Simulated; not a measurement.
# C₂H₇BO₂Si: what the fields show

The calculation's input:

```
crystal:
  periodic: [false, false, false]
  atoms:
    - {symbol: C, position_ang: [-0.299063, -1.809080, -0.523315]}
    - {symbol: B, position_ang: [-0.419957, -0.840112, 0.692379]}
    - {symbol: O, position_ang: [-0.716777, -1.353814, 1.913354]}
    - {symbol: Si, position_ang: [-0.106841, 1.148873, 0.442796]}
    - {symbol: C, position_ang: [1.005389, 1.811662, -0.837172]}
    - {symbol: O, position_ang: [-0.427800, 1.790149, -1.076733]}
    - {symbol: H, position_ang: [-0.907213, -1.458873, -1.363693]}
    - {symbol: H, position_ang: [-0.580401, -2.835141, -0.275882]}
    - {symbol: H, position_ang: [0.733005, -1.813257, -0.894256]}
    - {symbol: H, position_ang: [-0.783509, -0.707267, 2.620634]}
    - {symbol: H, position_ang: [-0.458701, 2.054194, 1.575700]}
    - {symbol: H, position_ang: [1.415244, 2.816984, -0.753901]}
    - {symbol: H, position_ang: [1.567127, 1.160879, -1.505111]}
basis:
  gaussian: {orbitals: def2-TZVPP}
hamiltonian: {xc: pbe0, dispersion: d4}
output: {orbitals: {seedname: orbitals}}
```

Command:

```sh
dft run in.yaml --threads 4 --pin off --events-out ev --progress --plain --max-ram 10444MiB
```

Geometry: PBE0-D4/def2-TZVP.

All numbers below come from an electronic-structure code, RKS PBE0-D4/def2-TZVPP.

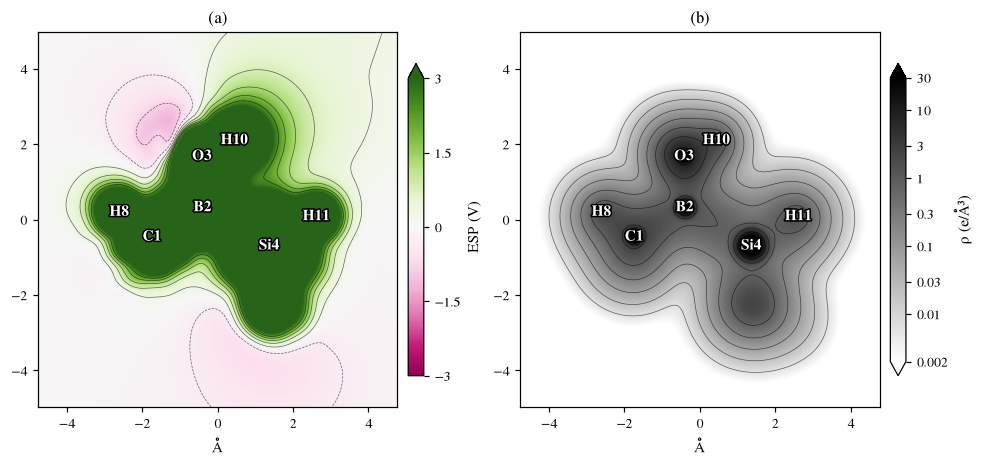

Figure 1. (a) electrostatic potential; (b) total electron density on the plane of atoms B2, O3 and H10.

Read the bonding off the picture.

Answer. The section cuts through C, B, O, Si and H sites.
B–O (1.36 Å): ρ is about 2.1 e/Å³ halfway.
C–B (1.56 Å): the density is about 1.5 e/Å³ at the midpoint.
Si–B (2.03 Å): ρ is about 0.81 e/Å³ halfway.
O–H (0.96 Å): ρ is about 3.8 e/Å³ halfway.
In this plane, outside the dense part of the molecule, the potential is most negative (−1.2 V) near O3.

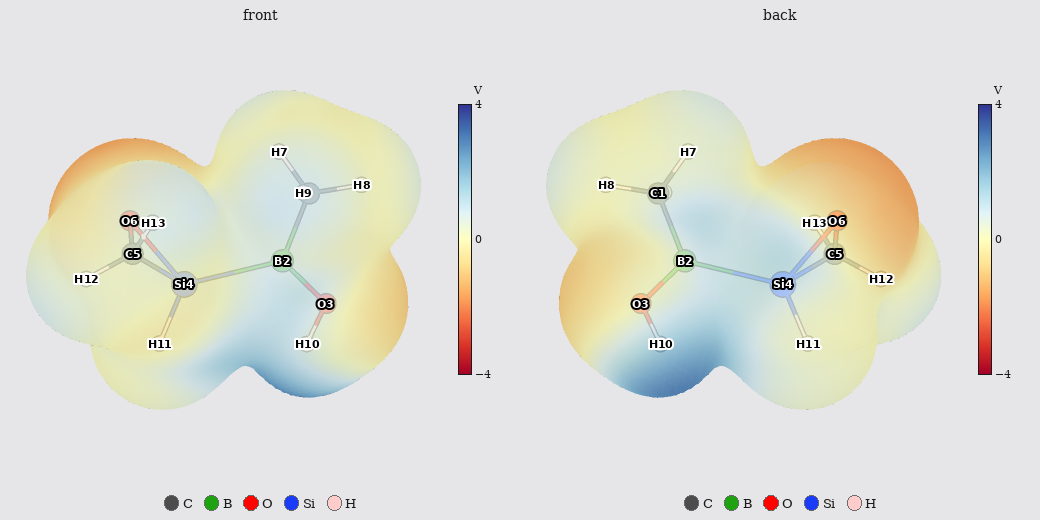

Figure 2. The electrostatic potential painted on the density surface at 0.002 e/bohr³, seen from the front and from behind; the colour scale runs from red (negative) to blue (positive).

Describe the electrostatic potential map.

Answer. The most negative region (about −1.7 V) lies over O6, the most positive (about +2.9 V) over H10. O6 is a likely acceptor of a hydrogen bond.

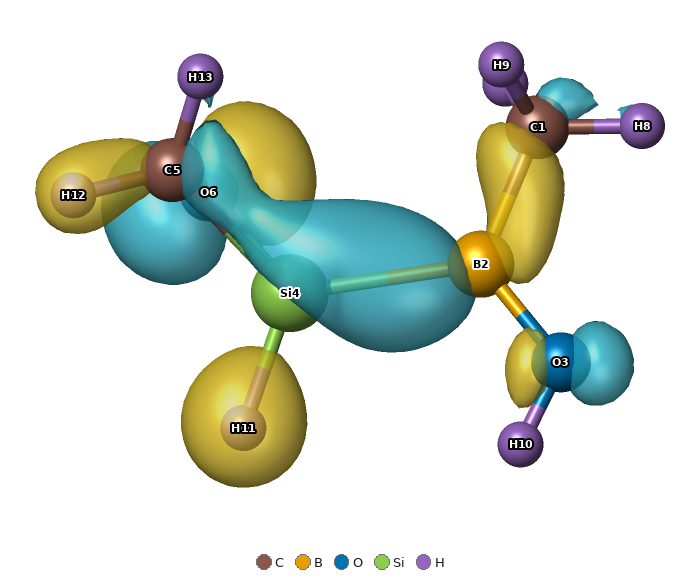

Figure 3. The HOMO−1 at ±0.15 Å⁻³ᐟ² (yellow and cyan are the two phases), seen across its widest extent.

Where does this orbital lie, and at what energy?

Answer. By Hirshfeld shares it lies mainly on O6 (about 35 %), Si4 (about 20 %), B2 (about 10 %), H11 (about 10 %) and C5 (about 5 %). Its energy is −7.67 eV.

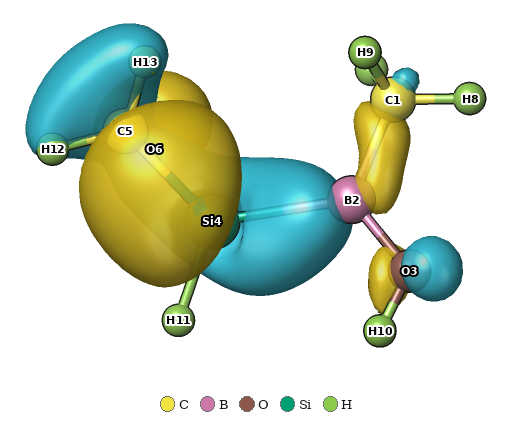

Figure 4. The HOMO at ±0.1 Å⁻³ᐟ² (yellow and cyan are the two phases), seen across its widest extent.

Describe this orbital and give its energy.

Answer. It lies mainly on C5 (about 30 %), Si4 (about 30 %), O6 (about 25 %) and B2 (about 5 %). Its energy is −7.28 eV.

Cost: a run of the PBE0-D4/def2-TZVPP single point behind this (13 atoms in its input) took 4.4 s (wall time) on 4 threads of Arm Neoverse V2. The host was shared, so the time is rough. The program was a development build.
